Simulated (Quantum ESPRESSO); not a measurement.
# The band structure of CaCl₂

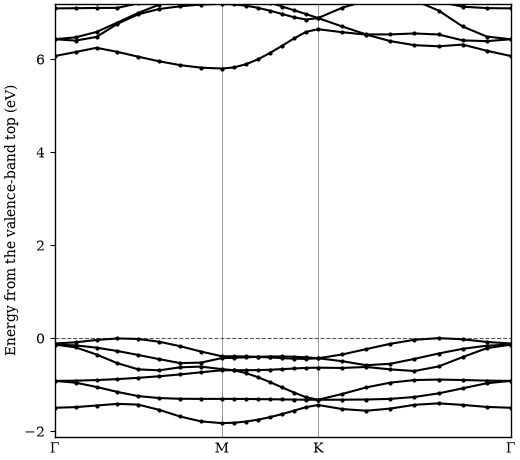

A single layer of CaCl₂ with a hexagonal cell, 2.8 Å from its lowest to its highest nuclei; a = 4.131 Å in the plane. These bands were taken from a PBE calculation by Quantum ESPRESSO (a plane-wave cutoff of 762 eV). Dots are the computed points. Zero is the top of the valence band.

Along this path the valence-band top lies between Γ and K (about 37 % of the way from Γ) and the conduction-band bottom at M. That makes an indirect gap of 5.80 eV. Vertical transitions start at 6.03 eV, between M and Γ (about 37 % of the way from M). Another maximum, between Γ and M (about 37 % of the way from Γ), lies only 6 meV lower. The uppermost set of filled bands, six in number, spans 1.8 eV on these lines. Gaps from PBE tend to fall short of measured ones, often by a third or more.

```
point  highest filled (eV)  lowest empty (eV)  difference (eV)
    Γ                −0.12               6.07             6.18
    M                −0.39               5.80             6.19
    K                −0.43               6.64             7.08
```

Measured cost of this study's runs, whether or not they are used above (Quantum ESPRESSO's pw.x, PBE, CaCl2, 3 atoms, cutoff 56 Ry), all on 4 MPI ranks of Arm Neoverse V2, shared host:

| run | k-mesh | wall time |
| --- | --- | --- |
| SCF | 9×9×1 | 13 s |
| bands at fixed density | – | 10 s |

Each time is that of one step. Some steps read the files of earlier runs, which need not all be listed here.

[This study's Quantum ESPRESSO runs used version 7.5.]
